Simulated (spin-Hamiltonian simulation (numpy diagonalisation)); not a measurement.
# Simulated EPR of Cd⁺

The curve is the simulated first-derivative EPR signal of Cd⁺ (an ion with a single 5s electron) in a powder at 9.3 GHz. The parameters are chosen ones, not those of a real sample.

Parameters: spin S = 1/2; g = 1.9934; A(¹¹³Cd) = −10240 MHz; line width 2.1 mT from peak to peak.

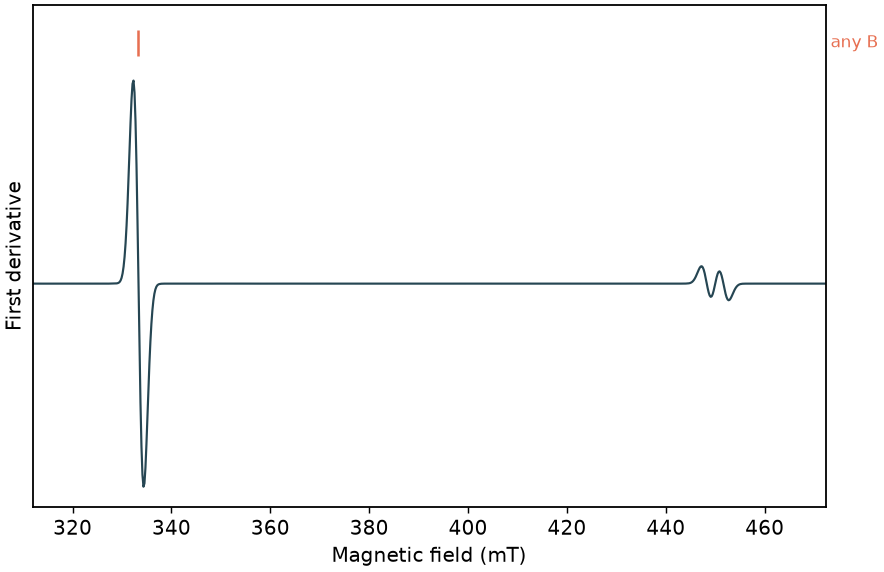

The mark above the curve shows the computed position, which hardly depends on the direction of the field, hyperfine splitting left out. A quarter of cadmium atoms have a nuclear spin (¹¹¹Cd and ¹¹³Cd, both 1/2). The hyperfine coupling to ¹¹³Cd, 10.2 GHz, is larger than the microwave quantum of 9.3 GHz, so its lines don't lie evenly about the field of 333.3 mT that g alone would give. Within the plot the strongest is computed at 451.7 mT. ¹¹¹Cd, whose coupling is 4 % smaller, absorbs at 448.3 mT.
